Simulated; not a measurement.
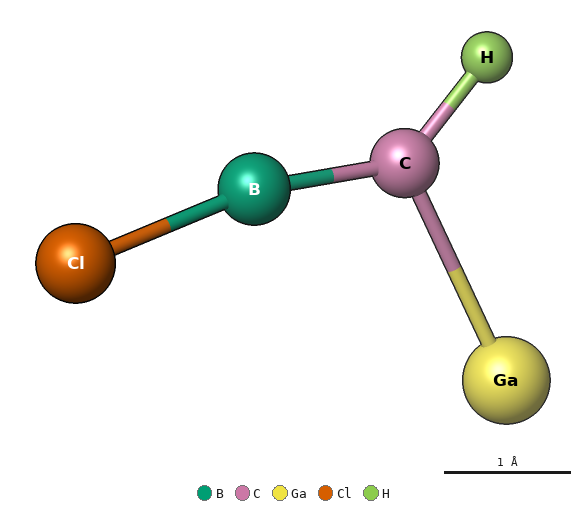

The structure as it stands in the input.

Input:

```yaml
crystal:
  periodic: [false, false, false]
  atoms:
    - {symbol: B, position_ang: [-1.532005, -0.565401, -0.109630]}
    - {symbol: C, position_ang: [-0.510282, -0.530123, 0.816086]}
    - {symbol: Ga, position_ang: [1.183238, 0.294454, 0.051805]}
    - {symbol: Cl, position_ang: [-2.560440, -0.459185, -1.466895]}
    - {symbol: H, position_ang: [-0.343646, -0.838276, 1.856701]}
basis:
  gaussian: {orbitals: def2-TZVP}
hamiltonian: {xc: pbe0, dispersion: d4}
relax: {f_tol: 0.005, max_steps: 200}
```

Command:

```sh
dft run in.yaml --threads 2 --pin off --events-out ev --progress --plain --max-ram 4352MiB
```

What the program printed (its end):

```
mean field -66617.47795238 eV, -2448.1471598016 hartree, gradient 2.2e-5 eV, S^2 0.000000; 1 other end points of the search recorded, 0 dependent functions left out
the calculation of the forces begins
reference -66617.47797894 eV, -2448.1471607778 hartree; 30, 30 occupied and 123, 123 virtual orbitals, 1074 factors
Total energy: -66617.61121216 eV, -2448.1520570082 hartree
Atom 0 at    -1.513620    -0.562569    -0.108544 Å, force     0.002481    -0.000016     0.003300 eV/Å
Atom 1 at    -0.515144    -0.536436     0.810781 Å, force    -0.003666    -0.000336    -0.002877 eV/Å
Atom 2 at     1.168806     0.290792     0.051440 Å, force     0.000830     0.000694    -0.001217 eV/Å
Atom 3 at    -2.545975    -0.459087    -1.443517 Å, force     0.000140     0.000256    -0.001012 eV/Å
Atom 4 at    -0.357202    -0.831232     1.837907 Å, force     0.000215    -0.000598     0.001806 eV/Å
Dipole moment:     0.020663     0.011218    -0.012451 e Å
```

The PBE0-D4/def2-TZVP run behind this (5 atoms in its input) took 31 s of wall time on 2 threads of Arm Neoverse V1. The host was shared with other jobs. The program was a development build.
